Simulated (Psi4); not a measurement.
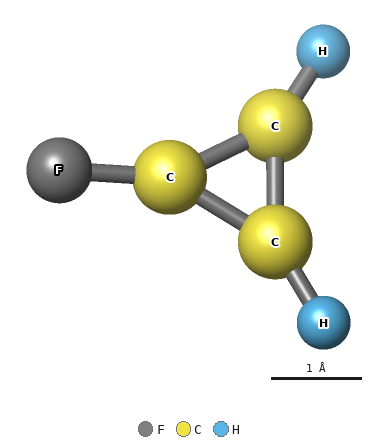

Fig. 1: The structure (ball-and-stick view, seen at a tilt).

**Field calculation, with input and output: C$_{3}$H$_{2}$F (charge +1)**

System: C$_{3}$H$_{2}$F, charge +1, SMILES Fc1c[cH+]1.
Method: B97-D3(BJ)/cc-pCVDZ, RKS, in an applied electric field, ddCOSMO solvent cyclohexane (Psi4 1.11).

The geometry comes from this level: GFN2-xTB.

The input (input.in)
```
memory 1600 MB

molecule m {
  1 1
  F
  C 1 1.251093
  C 2 1.384338 1 150.08649
  C 3 1.382136 2 60.05339 1 179.98069
  H 3 1.076663 4 149.46965 2 179.94044
  H 4 1.076834 3 149.36166 5 -0.04725
  symmetry c1
  no_reorient
  no_com
}

set globals {
  reference rks
  scf_type cd
  perturb_h true
  perturb_with dipole
  perturb_dipole [0.0, 0.02, 0.0]
  screening csam
  df_scf_guess false
  ddx true
  ddx_model cosmo
  ddx_solvent cyclohexane
  ddx_radii_set uff
}

energy_value, wavefunction = energy("b97-d3bj/cc-pCVDZ", return_wfn=True)
print_variables()
```

Machine: 1 thread of Intel Xeon (Granite Rapids), 16 GiB of memory available, shared host.

Launched with:
```bash
psi4 -i input.in -o input.out -n 1
```

The program's output
```
Psi4 1.11 release

  PCM or DDX continuum solvation does not make use of molecular symmetry: further calculations in C1 point group.

   => Loading Basis Set <=

    Name: CC-PCVDZ
    Role: ORBITAL
    Keyword: BASIS

   => B97-D3BJ: Empirical Dispersion <=

        s6 =       1.000000
        s8 =       2.260900
        a1 =       0.554500
        a2 =       3.229700

         ---------------------------------------------------------
                                   SCF
                              RKS Reference
                        1 Threads,   1525 MiB Core
         ---------------------------------------------------------

  ==> Geometry <==

    Molecular point group: c1
    Full point group: C1

    Geometry (in Angstrom), charge = 1, multiplicity = 1:

       Center              X                  Y                   Z               Mass
    ------------   -----------------  -----------------  -----------------  -----------------
         F           -0.000107475117    -0.000319227648    -1.400910596404    18.998403162730
         C           -0.000107475117    -0.000319227648    -0.149817596404    12.000000000000
         C           -0.000107475117    -0.690677700333     1.050097766209    12.000000000000
         C            0.000296146521     0.691458010075     1.049299266864    12.000000000000
         H            0.000282269865    -1.617756366027     1.597572159477     1.007825032230
         H            0.000776941907     1.618284067170     1.597537073186     1.007825032230

  Running in c1 symmetry.

  Rotational constants: A =      1.00710  B =      0.24381  C =      0.19629 [cm^-1]
  Rotational constants: A =  30192.15859  B =   7309.10210  C =   5884.53743 [MHz]
  Nuclear repulsion =  100.791076528024249

  Charge       = 1
  Multiplicity = 1
  Electrons    = 28
  Nalpha       = 14
  Nbeta        = 14

  ==> Algorithm <==

  SCF Algorithm Type is CD.
  DIIS enabled.
  MOM disabled.
  Fractional occupation disabled.
  Guess Type is SAD.
  Energy threshold   = 1.00e-06
  Density threshold  = 1.00e-06
  Integral threshold = 1.00e-12

  ==> Primary Basis <==

  Basis Set: CC-PCVDZ
    Blend: CC-PCVDZ
    Number of shells: 38
    Number of basis functions: 82
    Number of Cartesian functions: 86
    Spherical Harmonics?: true
    Max angular momentum: 2

  ==> DFT Potential <==

   => LibXC <=

    Version 7.1.2

   => Composite Functional: B97-D3BJ <=

    B97-D3BJ GGA Exchange-Correlation Functional

    Deriv               =              1
    GGA                 =           TRUE
    Meta                =          FALSE

    Exchange Hybrid     =          FALSE
    MP2 Hybrid          =          FALSE

   => Exchange-Correlation Functionals <=

    1.0000       Becke 97-D

   => LibXC Density Thresholds  <==

    XC_GGA_XC_B97_D:  1.00E-14

   => Molecular Quadrature <=

    Radial Scheme          =       TREUTLER
    Pruning Scheme         =           NONE
    Nuclear Scheme         =       TREUTLER

    Blocking Scheme        =         OCTREE
    BS radius alpha        =              1
    Pruning alpha          =              1
    Radial Points          =             75
    Spherical Points       =            302
    Total Points           =         129534
    Total Blocks           =           1047
    Max Points             =            256
    Max Functions          =             78
    Weights Tolerance      =       1.00E-15

  +----------------------------------------------------------------+
  |                                                                |
  |                        888      888 Y8b    d8Y                 |
  |                        888      888  Y8b  d8Y                  |
  |                        888      888   Y8888Y                   |
  |                    .d88888  .d88888    Y88Y                    |
  |                   d88  888 d88  888    d88b                    |
  |                   888  888 888  888   d8888b                   |
  |                   Y88b 888 Y88b 888  d8Y  Y8b                  |
  |                     Y88888   Y88888 d8Y    Y8b                 |
  |                                                                |
  |                              |
  |                         Version: 0.7.0                         |
  |                                                                |
  +----------------------------------------------------------------+
    enable_fmm              = True
    eta                     = 0.1
    fmm_local_lmax          = 6
    fmm_multipole_lmax      = 9
    incore                  = False
    jacobi_n_diis           = 20
    lmax                    = 9
    logfile                 =
    maxiter                 = 100
    n_lebedev               = 302
    n_proc                  = 1
    shift                   = -1.0
    solvent_kappa           = 0.0
    solvent_epsilon         = 2.0165
    solvent_epsilon_optical = 2.028
    tol                     = 1e-08

    DDX numerical integration setup:

    dft_block_scheme     = ATOMIC
    dft_nuclear_scheme   = BECKE
    dft_pruning_scheme   = ROBUST
    dft_radial_points    = 35
    dft_radial_scheme    = BECKE
    dft_spherical_points = 110

    Cavity sphere setup (in Angstrom):

    Charge       X            Y            Z          Radius
    ------   ----------   ----------   ----------   ----------
      9.00    -0.000107    -0.000319    -1.400911     1.850200
      6.00    -0.000107    -0.000319    -0.149818     2.118050
      6.00    -0.000107    -0.690678     1.050098     2.118050
      6.00     0.000296     0.691458     1.049299     2.118050
      1.00     0.000282    -1.617756     1.597572     1.587300
      1.00     0.000777     1.618284     1.597537     1.587300

    Cavity sphere setup (in Bohr):

    Charge       X            Y            Z          Radius
    ------   ----------   ----------   ----------   ----------
      9.00    -0.000203    -0.000603    -2.647337     3.496371
      6.00    -0.000203    -0.000603    -0.283114     4.002534
      6.00    -0.000203    -1.305192     1.984397     4.002534
      6.00     0.000560     1.306666     1.982888     4.002534
      1.00     0.000533    -3.057116     3.018974     2.999562
      1.00     0.001468     3.058114     3.018908     2.999562

  ==> Integral Setup <==

  ==> CDJK: Cholesky-decomposed J/K Matrices <==

    J tasked:                     Yes
    K tasked:                      No
    wK tasked:                     No
    Integrals threads:              1
    Memory [MiB]:                 906
    Algorithm:                   Core
    Integral Cache:              NONE
    Schwarz Cutoff:             1E-12
    Cholesky tolerance:      1.00E-04
    No. Cholesky vectors:         393

  Cached 100.0% of DFT collocation blocks in 0.232 [GiB].

  Perturbing V by 0.020000 mu(y).
  Minimum eigenvalue in the overlap matrix is 1.9872807449E-03.
  Reciprocal condition number of the overlap matrix is 4.0868022817E-04.
    Using symmetric orthogonalization.

  ==> Pre-Iterations <==

  SCF Guess: Superposition of Atomic Densities via on-the-fly atomic UHF (no occupation information).

   -------------------------
    Irrep   Nso     Nmo
   -------------------------
     A         82      82
   -------------------------
    Total      82      82
   -------------------------

  ==> Iterations <==

                        Total Energy        Delta E     RMS |[F,P]|

   @RKS iter SAD:  -215.02201785673267   -2.15022e+02   0.00000e+00
   @RKS iter   1:  -214.76623499241396    2.55783e-01   6.31678e-03 ADIIS/DIIS
   @RKS iter   2:  -214.62489275832453    1.41342e-01   8.87637e-03 ADIIS/DIIS
   @RKS iter   3:  -214.88824462284333   -2.63352e-01   2.54739e-03 ADIIS/DIIS
   @RKS iter   4:  -214.90574697590591   -1.75024e-02   4.10127e-04 ADIIS/DIIS
   @RKS iter   5:  -214.90610912596884   -3.62150e-04   1.75359e-04 ADIIS/DIIS
   @RKS iter   6:  -214.90618227222163   -7.31463e-05   3.83297e-05 DIIS
   @RKS iter   7:  -214.90618696430360   -4.69208e-06   5.72607e-06 DIIS
   @RKS iter   8:  -214.90618703828406   -7.39805e-08   3.43005e-06 DIIS
   @RKS iter   9:  -214.90618707856237   -4.02783e-08   1.86014e-07 DIIS
  Energy and wave function converged.

  ==> Post-Iterations <==

   Electrons on quadrature grid:
      Ntotal   =   28.0000010412 ; deviation = 1.041e-06

    Orbital Energies [Eh]
    ---------------------

    Doubly Occupied:

       1A    -24.492621     2A    -10.233637     3A    -10.162732
       4A    -10.154355     5A     -1.372472     6A     -1.053971
       7A     -0.748386     8A     -0.726040     9A     -0.672309
      10A     -0.627408    11A     -0.611567    12A     -0.531180
      13A     -0.505518    14A     -0.468367

    Virtual:

      15A     -0.239822    16A     -0.209485    17A     -0.101152
      18A     -0.090816    19A     -0.024521    20A      0.004922
      21A      0.074593    22A      0.127132    23A      0.191977
      24A      0.248996    25A      0.250118    26A      0.301156
      27A      0.349959    28A      0.371683    29A      0.423937
      30A      0.440653    31A      0.461281    32A      0.532033
      33A      0.549017    34A      0.651641    35A      0.687021
      36A      0.692231    37A      0.746380    38A      0.804536
      39A      0.816107    40A      0.920676    41A      1.001224
      42A      1.023787    43A      1.054474    44A      1.078280
      45A      1.203136    46A      1.308297    47A      1.308901
      48A      1.359839    49A      1.384023    50A      1.424175
      51A      1.519466    52A      1.576665    53A      1.685726
      54A      1.769794    55A      1.852698    56A      1.915781
      57A      1.928162    58A      2.049480    59A      2.142544
      60A      2.531317    61A      2.760008    62A      3.252405
      63A      3.255719    64A      3.602991    65A      3.696374
      66A      3.958690    67A     17.966010    68A     18.848945
      69A     18.970769    70A     20.935367    71A     21.065421
      72A     21.098554    73A     21.109004    74A     21.124522
      75A     21.811873    76A     22.042824    77A     22.345889
      78A     22.395198    79A     41.352476    80A     46.666752
      81A     46.759403    82A     46.965796

    Final Occupation by Irrep:
              A
    DOCC [    14 ]
    NA   [    14 ]
    NB   [    14 ]

  @RKS Final Energy:  -214.90618707856237

   => Energetics <=

    Nuclear Repulsion Energy =            100.7910765280242487
    One-Electron Energy =                -484.6921220016765233
    Two-Electron Energy =                 196.0642224073318971
    DFT Exchange-Correlation Energy =     -27.0098728853494556
    Empirical Dispersion Energy =          -0.0093605432163994
    VV10 Nonlocal Energy =                  0.0000000000000000
    DD Solvation Energy =                 -0.0501305836761131
    Total Energy =                       -214.9061870785623682

Computation Completed

Properties will be evaluated at   0.000000,   0.000000,   0.000000 [a0]

Properties computed using the SCF density matrix

 Multipole Moments:

 ------------------------------------------------------------------------------------
     Multipole            Electronic (a.u.)      Nuclear  (a.u.)        Total (a.u.)
 ------------------------------------------------------------------------------------

 L = 1.  Multiply by 2.5417464519 to convert [e a0] to [Debye]
 Dipole X            :         -0.0008306            0.0010944            0.0002638
 Dipole Y            :         -0.5916301            0.0007958           -0.5908342
 Dipole Z            :         -2.8675420            4.3168724            1.4493303
 Magnitude           :                                                    1.5651337

 ------------------------------------------------------------------------------------

	total time  =         11 seconds =       0.18 minutes

  Variable Map:
  ----------------------------------------------------------------------------
  "B97-D3BJ DISPERSION CORRECTION ENERGY" =>      -0.009360543216
  "CURRENT ENERGY"                        =>    -214.906187078562
  "CURRENT REFERENCE ENERGY"              =>    -214.906187078562
  "DD SOLVATION ENERGY"                   =>      -0.050130583676
  "DFT FUNCTIONAL TOTAL ENERGY"           =>    -214.846695951670
  "DFT TOTAL ENERGY"                      =>    -214.856056494886
  "DFT VV10 ENERGY"                       =>       0.000000000000
  "DFT XC ENERGY"                         =>     -27.009872885349
  "DISPERSION CORRECTION ENERGY"          =>      -0.009360543216
  "GRID ELECTRONS ALPHA"                  =>      14.000000520612
  "GRID ELECTRONS BETA"                   =>      14.000000520612
  "GRID ELECTRONS TOTAL"                  =>      28.000001041225
  "NUCLEAR REPULSION ENERGY"              =>     100.791076528024
  "ONE-ELECTRON ENERGY"                   =>    -484.692122001677
  "PCM POLARIZATION ENERGY"               =>       0.000000000000
  "PE ENERGY"                             =>       0.000000000000
  "SCF ITERATION ENERGY"                  =>    -214.906187078562
  "SCF ITERATIONS"                        =>       9.000000000000
  "SCF TOTAL ENERGY"                      =>    -214.906187078562
  "TWO-ELECTRON ENERGY"                   =>     196.064222407332
  "XC GRID RADIAL POINTS"                 =>      75.000000000000
  "XC GRID SPHERICAL POINTS"              =>     302.000000000000
  "XC GRID TOTAL POINTS"                  =>  129534.000000000000

  Array Variable Map:
  ----------------------------------------------------------------------------
  "CURRENT DIPOLE"                        =>       0.000263815279 ... 1.449330335519 1 by 3
  "SCF DIPOLE"                            =>       0.000263815279 ... 1.449330335519 1 by 3
  "SCF TOTAL ENERGIES"                    =>    -215.022017856733 ... -214.906187078562 1 by 10

    Psi4 run time: 0:00:10.50
```

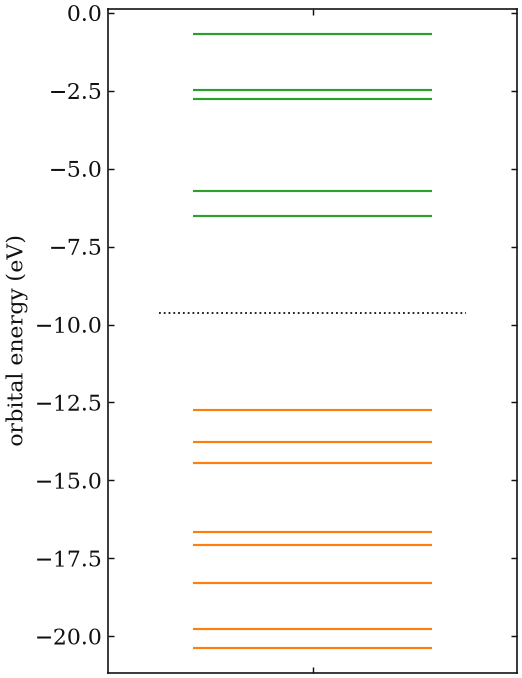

Fig. 2: Orbital energies near the frontier; the dotted line parts filled from empty levels, and levels within 0.02 eV of each other stand side by side. Highest filled −12.74 eV, lowest empty −6.53 eV, 6.21 eV apart.

Summary

| quantity | value |
| --- | --- |
| outcome | converged |
| total energy | −214.906187 hartree |
| dispersion energy | −0.009361 hartree |
| solvation energy | −0.050131 hartree |
| basis functions | 82 |
| HOMO | −12.74 eV |
| LUMO | −6.53 eV |
| wall time | 12 s |
| peak memory | 0.51 GiB |

Remarks

Settings chosen away from the usual ones: screening set to csam; df_scf_guess set to false.
